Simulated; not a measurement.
# CuReO2 (NaFeO2 type): one cell, many starting occupations (series 2)

How far apart do the states of CuReO2 (NaFeO2 type) lie when only the starting occupations change? Cell and atoms stay fixed. The start comes from a prototype table, not from a measured structure.

Program: an electronic-structure code. Level of theory: DFT PBE without U, plane waves, PAW, no spin–orbit coupling unless a run says so. These are calculated values, not measurements.

## 1. The starting structure

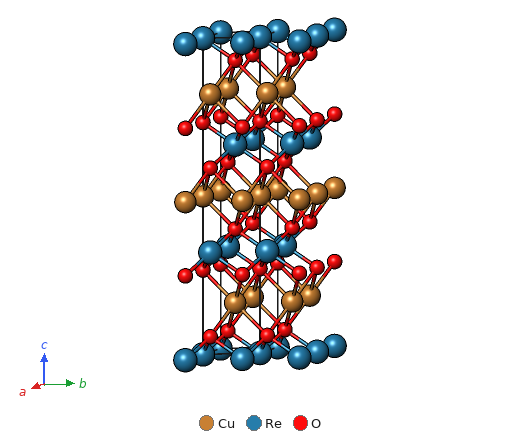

The starting structure, seen slightly off an axis (copper orange, rhenium blue, oxygen red). 2×2×1 cells are drawn. Atoms on the faces are drawn again on the opposite ones. The cell drawn here is the conventional one.

Structure file:

```cif
data_structure
_symmetry_space_group_name_H-M 'P 1'
_symmetry_Int_Tables_number 1
_cell_length_a 5.5915
_cell_length_b 5.5915
_cell_length_c 5.5915
_cell_angle_alpha 30.436
_cell_angle_beta 30.436
_cell_angle_gamma 30.436
_cell_volume 39.76
loop_
_atom_site_label
_atom_site_type_symbol
_atom_site_fract_x
_atom_site_fract_y
_atom_site_fract_z
_atom_site_occupancy
Cu1 Cu 0.50000 0.50000 0.50000 1
Re1 Re 0.00000 0.00000 0.00000 1
O1 O 0.26670 0.26670 0.26670 1
O2 O 0.73330 0.73330 0.73330 1
```

Magnetic order typed: ferromagnetic.

The runs: random orbitals: single harmonics, second filling; random orbitals: fully mixed, first filling; random orbitals: single harmonics, first filling; random orbitals: fully mixed, one electron more; random orbitals: drawn by pairs, second filling.

An earlier series on this cell reached its lowest free state from «random orbitals: fully mixed, first filling», perhaps among other starts (it ended without moments).

## 2. Random orbitals: single harmonics, second filling

input.yaml reads:

```yaml
crystal:
  lattice:
    - [1.46773255, 0.84739578, 5.32842925]
    - [-1.46773255, 0.84739578, 5.32842925]
    - [0.0, -1.69479157, 5.32842925]
  atoms:
    - { symbol: Cu, position: [0.5, 0.5, 0.5] }
    - { symbol: Re, position: [0.0, 0.0, 0.0], spin: 2.0 }
    - { symbol: O, position: [0.2667, 0.2667, 0.2667] }
    - { symbol: O, position: [0.7333, 0.7333, 0.7333] }
basis:
  ecutwfc: 420
  ecutrho_ratio: 4
kpoints:
  mp_grid: { grid: [7, 7, 7] }
hamiltonian:
  xc: pbe
  hubbard:
    sites:
      - { site: 1, l: d, u_eff: 0.0, starting_ns: [{ spin: up, occupation_matrix: s1up }, { spin: down, occupation_matrix: s1down }] }
    occupation_matrices:
      s1up:
        matrix:
          - [0.97, 0.0, 0.0, 0.0, 0.0]
          - [0.0, 0.97, 0.0, 0.0, 0.0]
          - [0.0, 0.0, 0.02, 0.0, 0.0]
          - [0.0, 0.0, 0.0, 0.02, 0.0]
          - [0.0, 0.0, 0.0, 0.0, 0.97]
      s1down:
        matrix:
          - [0.02, 0.0, 0.0, 0.0, 0.0]
          - [0.0, 0.02, 0.0, 0.0, 0.0]
          - [0.0, 0.0, 0.02, 0.0, 0.0]
          - [0.0, 0.0, 0.0, 0.97, 0.0]
          - [0.0, 0.0, 0.0, 0.0, 0.02]
    ns_hold: until_converged
scf:
  occupations: { method: gaussian, width: 0.05 }
  lower_state_search: "off"
  max_iter: 150
output:
  forces: true
  stress: true
  eigenvalues: true
  populations: true
  hubbard: { sites: [{ site: 1, l: d }] }
magnetization:
  spin_polarized: true
```

The typed matrices put 0.97 on the chosen orbitals and 0.02 on the others, and are held until the SCF converges, then released.

Command:

```
dft run input.yaml --threads 2 --pin off --max-ram 3072MiB --backend cpu --events-out ev --progress --plain --runs-dir out
```

The program printed (excerpt; [...] marks lines left out):

```text
Warning: crystal.symmetry: narrowed to the stabiliser of the occupation matrices — unitary ops 12 → 4; lowered by the specified shell (site 1, l: d); largest admitted image defect 4.4e-16, smallest excluded 7.1e-1 — at a splitting's scale: the group the occupation matrices' own texture admits
Warning: RAYON_NUM_THREADS=2 ignored (pool sized by the plan → 2); use --threads N
[...]
Cu: projections on atomic orbitals take those of the free atom [Ne] 3s2 3p6 3d10 4s1, of charge +0.00 (hamiltonian.pseudopotentials.projection_atoms); the dataset's partial waves leave at most 2.0e-6 of an orbital's norm unspanned inside its sphere
Re: projections on atomic orbitals take those of the free atom [Kr 4d10 4f14] 5s2 5p6 5d5 6s2, of charge +0.00 (hamiltonian.pseudopotentials.projection_atoms); the dataset's partial waves leave at most 7.1e-5 of an orbital's norm unspanned inside its sphere
O: projections on atomic orbitals take those of the free atom [He] 2s2 2p4, of charge +0.00 (hamiltonian.pseudopotentials.projection_atoms); the dataset's partial waves leave at most 1.9e-8 of an orbital's norm unspanned inside its sphere
[...]
Pseudopotentials: kind: paw
Pseudopotential: Cu, paw, valence charge 19, recommended cutoff 420 eV (normal), Cu.paw
Pseudopotential: Re, paw, valence charge 15, recommended cutoff 420 eV (normal), Re.paw
Pseudopotential: O, paw, valence charge 6, recommended cutoff 420 eV (normal), O.paw
Functional definition: PBE
[...]
Crystal: 4 atoms, lattice volume = 39.763 Å³
Basis set: ecut = 420 eV, 785 PW (Γ), FFT grids on a1−a3, a2−a3, a3, exchange–correlation on 40×40×80 points (8 copies of the dense FFT grid, shifted against one another)
[...]
WARN: hamiltonian.hubbard: on 2 of 2 specified blocks the occupation matrix of this SCF's result fails the test of the specified filling. At site 1 ↑ (sites count from 0 in the list of atoms of the cell that this SCF solves) the least filled combination of the orbitals specified full has [...]
  site 1 (l=d) ↑: largest change of an orbital's occupation 0.6778; electrons 2.9500 specified, 2.7647 found; spectral distance 0.6780
  site 1 (l=d) ↓: largest change of an orbital's occupation 0.6724; electrons 1.0500 specified, 2.7100 found; spectral distance 1.0555
--- Forces (eV/Å), atoms counted from 1 ---
  atom   1  Cu     0.00000000     0.00000000     0.00000000
  atom   2  Re     0.00000000     0.00000000     0.00000000
  atom   3  O      0.00000000     0.00000214    -3.67203679
  atom   4  O      0.00000000    -0.00000214     3.67203679
[...]
--- Stress (GPa, compression-positive) ---
       23.433326       0.000000       0.000000
        0.000000      23.433318      -0.000013
        0.000000      -0.000014      60.444609
  P = ⅓ Tr σ = 35.7704 GPa (357.704 kbar)
--- Band table (eV; the first three rows and the last of 200) ---
[...]
Occupation matrices written to <dir>
--- Löwdin populations: 4 sites ---
  site symbol       q [e]    m [muB]
     0     Cu     18.4732     0.0155
     1     Re     13.9542     0.0563
     2      O      6.6922     0.0048
     3      O      6.6922     0.0048
  spilling = 0.004091 (of n_electrons = 46.000000)
--- Occupation matrices: 1 shell (run DFT+U table (all-electron-ortho-atomic); ε = 2.00e-2, provisional) ---
  Re1 d_5D: site group D3d (-3m)
  Re1 d_5D up     Tr n = 2.7647  λ = 0.351 0.351 0.667 0.698 0.698  [2× yz 0.29 (Eg 0.99) Eg(1.00) | z2 1.00 (T2g 1.00) A1g(1.00) | 2× x2-y2 0.29 (T2g 0.99) Eg(1.00)]
  Re1 d_5D dn     Tr n = 2.7100  λ = 0.349 0.349 0.627 0.692 0.692  [2× xz 0.29 (Eg 0.99) Eg(1.00) | z2 1.00 (T2g 1.00) A1g(1.00) | 2× xy 0.29 (T2g 0.99) Eg(1.00)]
  specified occupation → Re1 d_5D up: matrix, ‖Δ‖_F = 1.0574, Tr Δ = +0.1853, displaced = 1.1017, d_λ = 0.6780; orbital distance = 1.4142
  specified occupation → Re1 d_5D dn: matrix, ‖Δ‖_F = 1.1798, Tr Δ = -1.6600, displaced = 1.2847, d_λ = 1.0555; orbital distance = 0.9623
  Tr n, λ and their labels are of the run-group-symmetrised matrices; stabiliser: 12 of 24 elements of G0×{1,Θ} (closed), max defect 6.0e-6 at τ = 4.2e-3
```

It took 65 s on 2 threads of Arm Neoverse N1, shared host; peak memory 0.58 GiB.

It ends with no gap, pressure 35.8 GPa, no moment over 0.05 μB in any sphere, largest force component 3.67 eV/Å, 4 symmetry operations imposed. The program reports that the typed filling wasn't kept.

The shells' filling, with natural orbitals sorted by occupation:

| shell | channel | electrons | over 0.8 | 0.2 to 0.8 | under 0.2 |
| --- | --- | --- | --- | --- | --- |
| Re 5d (atom 2) | up | 2.76 | 0 | 5 | 0 |
| Re 5d (atom 2) | down | 2.71 | 0 | 5 | 0 |

## 3. Random orbitals: fully mixed, first filling

Changes to input.yaml since step 2:

```diff
@@ -7,3 +7,3 @@
     - { symbol: Cu, position: [0.5, 0.5, 0.5] }
-    - { symbol: Re, position: [0.0, 0.0, 0.0], spin: 2.0 }
+    - { symbol: Re, position: [0.0, 0.0, 0.0], spin: 4.0 }
     - { symbol: O, position: [0.2667, 0.2667, 0.2667] }
@@ -23,7 +23,7 @@
         matrix:
-          - [0.97, 0.0, 0.0, 0.0, 0.0]
-          - [0.0, 0.97, 0.0, 0.0, 0.0]
-          - [0.0, 0.0, 0.02, 0.0, 0.0]
-          - [0.0, 0.0, 0.0, 0.02, 0.0]
-          - [0.0, 0.0, 0.0, 0.0, 0.97]
+          - [0.93937, 0.06126, -0.15485, -0.0034, -0.02042]
+          - [0.06126, 0.84748, 0.3097, 0.00681, 0.04084]
+          - [-0.15485, 0.3097, 0.18714, -0.01721, -0.10323]
+          - [-0.0034, 0.00681, -0.01721, 0.96962, -0.00227]
+          - [-0.02042, 0.04084, -0.10323, -0.00227, 0.95639]
       s1down:
@@ -33,3 +33,3 @@
           - [0.0, 0.0, 0.02, 0.0, 0.0]
-          - [0.0, 0.0, 0.0, 0.97, 0.0]
+          - [0.0, 0.0, 0.0, 0.02, 0.0]
           - [0.0, 0.0, 0.0, 0.0, 0.02]
```

The typed matrices are held until the SCF converges, then released.

Command:

```
dft run input.yaml --threads 2 --pin off --max-ram 3072MiB --backend cpu --events-out ev --progress --plain --runs-dir out
```

The program printed (excerpt; [...] marks lines left out):

```text
Warning: crystal.symmetry: narrowed to the stabiliser of the occupation matrices — unitary ops 12 → 2; lowered by the specified shell (site 1, l: d); largest admitted image defect 4.4e-16, smallest excluded 2.9e-1 — at a splitting's scale: the group the occupation matrices' own texture admits
Warning: RAYON_NUM_THREADS=2 ignored (pool sized by the plan → 2); use --threads N
[...]
Cu: projections on atomic orbitals take those of the free atom [Ne] 3s2 3p6 3d10 4s1, of charge +0.00 (hamiltonian.pseudopotentials.projection_atoms); the dataset's partial waves leave at most 2.0e-6 of an orbital's norm unspanned inside its sphere
Re: projections on atomic orbitals take those of the free atom [Kr 4d10 4f14] 5s2 5p6 5d5 6s2, of charge +0.00 (hamiltonian.pseudopotentials.projection_atoms); the dataset's partial waves leave at most 7.1e-5 of an orbital's norm unspanned inside its sphere
O: projections on atomic orbitals take those of the free atom [He] 2s2 2p4, of charge +0.00 (hamiltonian.pseudopotentials.projection_atoms); the dataset's partial waves leave at most 1.9e-8 of an orbital's norm unspanned inside its sphere
[...]
[... 1 set-up line as earlier in the session ...]
[...]
WARN: hamiltonian.hubbard: on 2 of 2 specified blocks the occupation matrix of this SCF's result fails the test of the specified filling. At site 1 ↑ (sites count from 0 in the list of atoms of the cell that this SCF solves) the least filled combination of the orbitals specified full has [...]
       23.433184       0.000001      -0.000001
        0.000001      23.433183      -0.000001
       -0.000001      -0.000001      60.444681
  P = ⅓ Tr σ = 35.7703 GPa (357.703 kbar)
--- Band table (eV; the first three rows and the last of 344) ---
[...]
Occupation matrices written to <dir>
--- Löwdin populations: 4 sites ---
  site symbol       q [e]    m [muB]
     0     Cu     18.4732     0.0155
     1     Re     13.9542     0.0563
     2      O      6.6922     0.0048
     3      O      6.6922     0.0048
  spilling = 0.004091 (of n_electrons = 46.000000)
--- Occupation matrices: 1 shell (run DFT+U table (all-electron-ortho-atomic); ε = 2.00e-2, provisional) ---
  Re1 d_5D: site group D3d (-3m)
  Re1 d_5D up     Tr n = 2.7647  λ = 0.351 0.351 0.667 0.698 0.698  [2× yz 0.29 (Eg 0.99) Eg(1.00) | z2 1.00 (T2g 1.00) A1g(1.00) | 2× x2-y2 0.29 (T2g 0.99) Eg(1.00)]
  Re1 d_5D dn     Tr n = 2.7100  λ = 0.349 0.349 0.627 0.692 0.692  [2× xz 0.29 (Eg 0.99) Eg(1.00) | z2 1.00 (T2g 1.00) A1g(1.00) | 2× xy 0.29 (T2g 0.99) Eg(1.00)]
  specified occupation → Re1 d_5D up: matrix, ‖Δ‖_F = 1.0048, Tr Δ = +1.1353, displaced = 1.0758, d_λ = 0.8560; orbital distance = 0.9609
  specified occupation → Re1 d_5D dn: matrix, ‖Δ‖_F = 1.2203, Tr Δ = -2.6100, displaced = 1.3050, d_λ = 1.2203; orbital distance = 0.0000
  Tr n, λ and their labels are of the run-group-symmetrised matrices; stabiliser: 12 of 24 elements of G0×{1,Θ} (closed), max defect 1.2e-6 at τ = 4.2e-3
```

Run time: 2 min. Hardware: 2 threads of Arm Neoverse N1, shared host; peak memory 0.73 GiB.

End state: no gap, pressure 35.8 GPa, no moment over 0.05 μB in any sphere, largest force component 3.67 eV/Å, 2 symmetry operations imposed. The program reports that the typed filling wasn't kept.

How the shells are filled (orbitals counted by the eigenvalues of the occupation matrices):

```csv
shell,channel,electrons,over 0.8,0.2 to 0.8,under 0.2
Re 5d (atom 2),up,2.76,0,5,0
Re 5d (atom 2),down,2.71,0,5,0
```

## 4. Random orbitals: single harmonics, first filling

Changes to input.yaml since step 3:

```diff
@@ -23,7 +23,7 @@
         matrix:
-          - [0.93937, 0.06126, -0.15485, -0.0034, -0.02042]
-          - [0.06126, 0.84748, 0.3097, 0.00681, 0.04084]
-          - [-0.15485, 0.3097, 0.18714, -0.01721, -0.10323]
-          - [-0.0034, 0.00681, -0.01721, 0.96962, -0.00227]
-          - [-0.02042, 0.04084, -0.10323, -0.00227, 0.95639]
+          - [0.97, 0.0, 0.0, 0.0, 0.0]
+          - [0.0, 0.97, 0.0, 0.0, 0.0]
+          - [0.0, 0.0, 0.97, 0.0, 0.0]
+          - [0.0, 0.0, 0.0, 0.97, 0.0]
+          - [0.0, 0.0, 0.0, 0.0, 0.02]
       s1down:
@@ -35,3 +35,3 @@
           - [0.0, 0.0, 0.0, 0.0, 0.02]
-    ns_hold: until_converged
+    ns_hold: { iters: 5 }
 scf:
```

The typed matrices put 0.97 on the chosen orbitals and 0.02 on the others, and are held for 5 cycles.

Command:

```
dft run input.yaml --threads 2 --pin off --max-ram 3072MiB --backend cpu --events-out ev --progress --plain --runs-dir out
```

The program printed (excerpt; [...] marks lines left out):

```text
Warning: crystal.symmetry: narrowed to the stabiliser of the occupation matrices — unitary ops 12 → 4; lowered by the specified shell (site 1, l: d); largest admitted image defect 4.4e-16, smallest excluded 7.1e-1 — at a splitting's scale: the group the occupation matrices' own texture admits
Warning: RAYON_NUM_THREADS=2 ignored (pool sized by the plan → 2); use --threads N
[...]
Cu: projections on atomic orbitals take those of the free atom [Ne] 3s2 3p6 3d10 4s1, of charge +0.00 (hamiltonian.pseudopotentials.projection_atoms); the dataset's partial waves leave at most 2.0e-6 of an orbital's norm unspanned inside its sphere
Re: projections on atomic orbitals take those of the free atom [Kr 4d10 4f14] 5s2 5p6 5d5 6s2, of charge +0.00 (hamiltonian.pseudopotentials.projection_atoms); the dataset's partial waves leave at most 7.1e-5 of an orbital's norm unspanned inside its sphere
O: projections on atomic orbitals take those of the free atom [He] 2s2 2p4, of charge +0.00 (hamiltonian.pseudopotentials.projection_atoms); the dataset's partial waves leave at most 1.9e-8 of an orbital's norm unspanned inside its sphere
[...]
[... 1 set-up line as earlier in the session ...]
[...]
WARN: hamiltonian.hubbard: on 2 of 2 specified blocks the occupation matrix of this SCF's result fails the test of the specified filling. At site 1 ↑ (sites count from 0 in the list of atoms of the cell that this SCF solves) the least filled combination of the orbitals specified full has [...]
       23.433438       0.000000       0.000000
        0.000000      23.433438       0.000011
        0.000000       0.000011      60.444571
  P = ⅓ Tr σ = 35.7705 GPa (357.705 kbar)
--- Band table (eV; the first three rows and the last of 200) ---
[...]
Occupation matrices written to <dir>
--- Löwdin populations: 4 sites ---
  site symbol       q [e]    m [muB]
     0     Cu     18.4732     0.0155
     1     Re     13.9542     0.0563
     2      O      6.6922     0.0048
     3      O      6.6922     0.0048
  spilling = 0.004091 (of n_electrons = 46.000000)
--- Occupation matrices: 1 shell (run DFT+U table (all-electron-ortho-atomic); ε = 2.00e-2, provisional) ---
  Re1 d_5D: site group D3d (-3m)
  Re1 d_5D up     Tr n = 2.7648  λ = 0.351 0.351 0.667 0.698 0.698  [2× xz 0.29 (Eg 0.99) Eg(1.00) | z2 1.00 (T2g 1.00) A1g(1.00) | 2× xy 0.29 (T2g 0.99) Eg(1.00)]
  Re1 d_5D dn     Tr n = 2.7100  λ = 0.349 0.349 0.627 0.692 0.692  [2× yz 0.29 (Eg 0.99) Eg(1.00) | z2 1.00 (T2g 1.00) A1g(1.00) | 2× x2-y2 0.29 (T2g 0.99) Eg(1.00)]
  specified occupation → Re1 d_5D up: matrix, ‖Δ‖_F = 1.0535, Tr Δ = +1.1352, displaced = 1.1259, d_λ = 0.8560; orbital distance = 1.0357
  specified occupation → Re1 d_5D dn: matrix, ‖Δ‖_F = 1.2203, Tr Δ = -2.6100, displaced = 1.3050, d_λ = 1.2203; orbital distance = 0.0000
  Tr n, λ and their labels are of the run-group-symmetrised matrices; stabiliser: 12 of 24 elements of G0×{1,Θ} (closed), max defect 2.6e-6 at τ = 4.2e-3
```

Run time: 52 s. Hardware: 2 threads of Arm Neoverse N1, shared host; peak memory 0.59 GiB.

Result: no gap, pressure 35.8 GPa, no moment over 0.05 μB in any sphere, largest force component 3.67 eV/Å, 4 symmetry operations imposed. The program reports that the typed filling wasn't kept.

The shells' filling, with natural orbitals sorted by occupation:

```
         shell  channel  electrons  over 0.8  0.2 to 0.8  under 0.2
Re 5d (atom 2)       up       2.76         0           5          0
Re 5d (atom 2)     down       2.71         0           5          0
```

[end of part 1 of 2]
